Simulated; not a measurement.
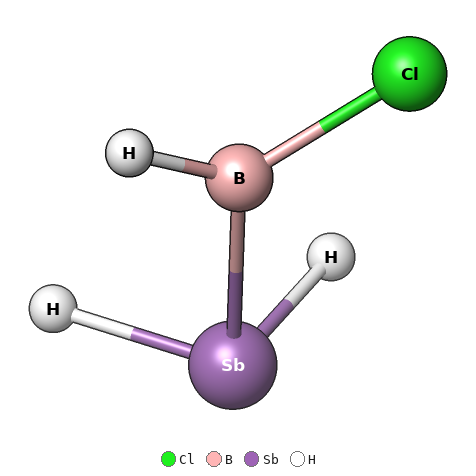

The picture shows the input geometry.

The calculation was set up as follows.

```yaml
crystal:
  periodic: [false, false, false]
  atoms:
    - {symbol: Cl, position_ang: [-1.493602, -1.574878, 0.832895]}
    - {symbol: B, position_ang: [-0.104339, -0.974113, -0.020505]}
    - {symbol: Sb, position_ang: [0.827744, 0.982907, 0.502802]}
    - {symbol: H, position_ang: [0.389629, -1.702261, -0.825739]}
    - {symbol: H, position_ang: [1.081634, 1.396916, -1.130914]}
    - {symbol: H, position_ang: [-0.658866, 1.807428, 0.595361]}
basis:
  gaussian: {orbitals: def2-SVP}
hamiltonian: {xc: {name: r2SCAN}}
md: {timestep: 1 fs, n_steps: 50, ensemble: nvt_nose_hoover, temperature: 1000, initial_velocities: maxwell_boltzmann, seed: 899}
```

It was started with:

```sh
dft run in.yaml --threads 2 --pin off --events-out ev --progress --plain --max-ram 4352MiB
```

Result (its end):

```
mean field -19782.05218601 eV, -726.9770090794 hartree, gradient 7.2e-6 eV, S^2 0.000000; 1 other end points of the search recorded, 0 dependent functions left out
the calculation of the forces begins
reference -19782.05219443 eV, -726.9770093888 hartree; 24, 24 occupied and 49, 49 virtual orbitals, 839 factors
md step    50: t =    50.00 fs  T =   625.7 K  F+E_penalty+E_count = -19782.05218601 eV  E_kin = 0.323491 eV  conserved = -19781.76157064 eV  (26 SCF iters)
Total energy: -19782.05219443 eV, -726.9770093888 hartree
Atom 0 at    -1.421935    -1.488159     0.841000 Å, force     0.005598    -0.310607    -0.329013 eV/Å
Atom 1 at    -0.039312    -0.928316    -0.106669 Å, force    -1.075089    -0.313439     0.960276 eV/Å
Atom 2 at     0.799850     0.953818     0.510302 Å, force     0.826641     0.675614     0.788859 eV/Å
Atom 3 at     0.472372    -1.637136    -0.892578 Å, force     0.193676    -0.523606    -0.492972 eV/Å
Atom 4 at     1.069996     1.210041    -1.089637 Å, force     0.606710     0.400865    -1.125068 eV/Å
Atom 5 at    -0.578326     1.901985     0.353966 Å, force    -0.557536     0.071173     0.197919 eV/Å
Dipole moment:     0.060884     0.023281    -0.042894 e Å
```

The run converged.

Timing: the calculation behind this (6 atoms in its input) needed 80 s of wall time on 2 threads of Arm Neoverse V2. The host was shared with other jobs. The program was a development build.
